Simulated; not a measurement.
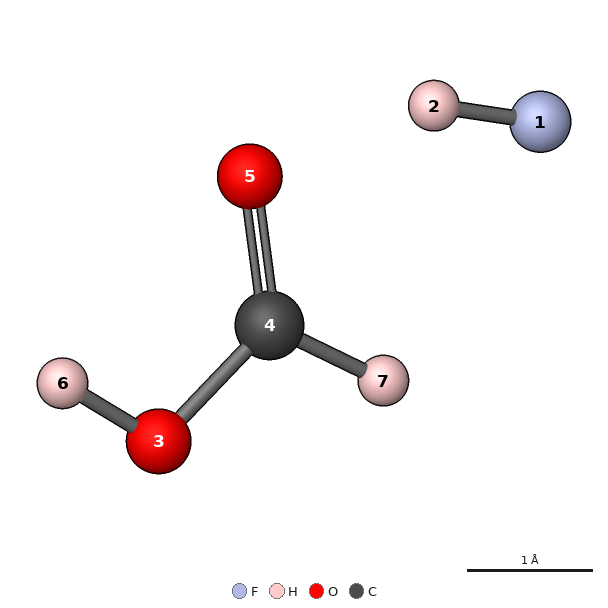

The atoms are numbered. The geometry was computed by an optimisation with PBE-D4/def2-SVP. No frequency run is at hand to confirm it as a minimum.

What is the geometry at C4?

C4 has 3 neighbours (O3 at 1.33, O5 at 1.22, H7 at 1.11 Å); the arrangement is trigonal planar.

What is the geometry at O3?

O3 has 2 neighbours (C4 at 1.33, H6 at 0.99 Å); the arrangement is bent.

Run time: the calculation behind this (7 atoms in its input) took 6.5 s (wall time) on 4 threads of Intel Xeon Platinum 8488C. The host was shared, and the program was a development build.
